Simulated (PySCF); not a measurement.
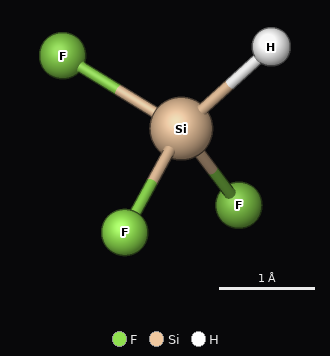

The structure (ball-and-stick view, seen at a tilt). Bond lengths as drawn: F–Si 1.58 Å and H–Si 1.43 Å.

# Spin–spin coupling calculation, with input and output: SiHF$_{3}$

SiHF$_{3}$, computed with OPBE/cc-pVTZ indirect spin-spin coupling, non-relativistic, gas phase (PySCF 2.14.0).

The geometry comes from this level: GFN2-xTB. It belongs to a series of runs on one base structure; here: OPBE/cc-pVTZ; grid level 3; aux def2-qzvpp-jkfit.

Input file
```
{"job": {"kind": "j", "xc": "OPBE", "basis": "cc-pVTZ", "scf": {"aux": "def2-qzvpp-jkfit"}, "grid": 3}, "charge": 0, "multiplicity": 1}
F     -0.445119     1.347650    -0.619989
Si    -0.010021     0.002009     0.084952
F     -0.820271    -1.137153    -0.651606
F      1.498395    -0.223314    -0.328507
H     -0.214362     0.013660     1.497966
```

The first line tells a small driver script what to run in PySCF; the rest is the geometry in Å.

Launch command:
```bash
OMP_NUM_THREADS=1 python <driver script> task.json out
```

The program's output
```
final grid: 71776 points
cycle   1  E = -589.5993555526  dE =  4.050e-01  |g| = 9.189e-01  |ddm| = 4.150e+00
cycle   2  E = -589.2585827567  dE =  3.408e-01  |g| = 1.773e+00  |ddm| = 2.426e+00
cycle   3  E = -589.7244833970  dE = -4.659e-01  |g| = 3.377e-02  |ddm| = 1.597e+00
cycle   4  E = -589.7247975501  dE = -3.142e-04  |g| = 1.494e-02  |ddm| = 1.125e-01
cycle   5  E = -589.7248491281  dE = -5.158e-05  |g| = 1.953e-03  |ddm| = 2.622e-02
cycle   6  E = -589.7248496821  dE = -5.541e-07  |g| = 3.267e-04  |ddm| = 2.501e-03
cycle   7  E = -589.7248496958  dE = -1.362e-08  |g| = 1.961e-04  |ddm| = 6.928e-04
cycle   8  E = -589.7248497007  dE = -4.926e-09  |g| = 6.378e-05  |ddm| = 2.231e-04
cycle   9  E = -589.7248497013  dE = -5.866e-10  |g| = 4.066e-06  |ddm| = 6.544e-05
converged SCF energy = -589.7248497013

Indirect spin-spin couplings (Hz)
  i      j    bonds     total        FC       PSO       DSO        SD
  0 F    1 Si   1    395.597   318.937    81.309    -0.423    -4.225
  0 F    2 F    2   -165.282   -99.841   -83.734    -1.127    19.419
  0 F    3 F    2   -164.967   -99.774   -83.376    -1.136    19.320
  0 F    4 H    2     56.087    60.903    -2.120    -1.889    -0.808
  1 Si   2 F    1    394.954   318.364    81.243    -0.423    -4.230
  1 Si   3 F    1    395.787   319.111    81.326    -0.423    -4.226
  1 Si   4 H    1   -259.093  -259.435     1.366    -0.602    -0.423
  2 F    3 F    2   -165.529   -99.992   -83.844    -1.127    19.434
  2 F    4 H    2     56.002    60.824    -2.132    -1.883    -0.808
  3 F    4 H    2     56.015    60.825    -2.106    -1.896    -0.809
```

Results in brief

```csv
quantity,value
outcome,converged
total energy,−589.724850 hartree
HOMO,−9.72 eV
LUMO,0.27 eV
dipole moment,1.63 D
hardware,"1 CPU thread, shared host"
wall time,8.1 s
peak memory,0.47 GiB
```

Remarks

Settings chosen away from the usual ones: OPBE/cc-pVTZ; grid level 3; aux def2-qzvpp-jkfit.

Hardware used: one thread of Arm Neoverse V2. The machine was shared with other jobs.
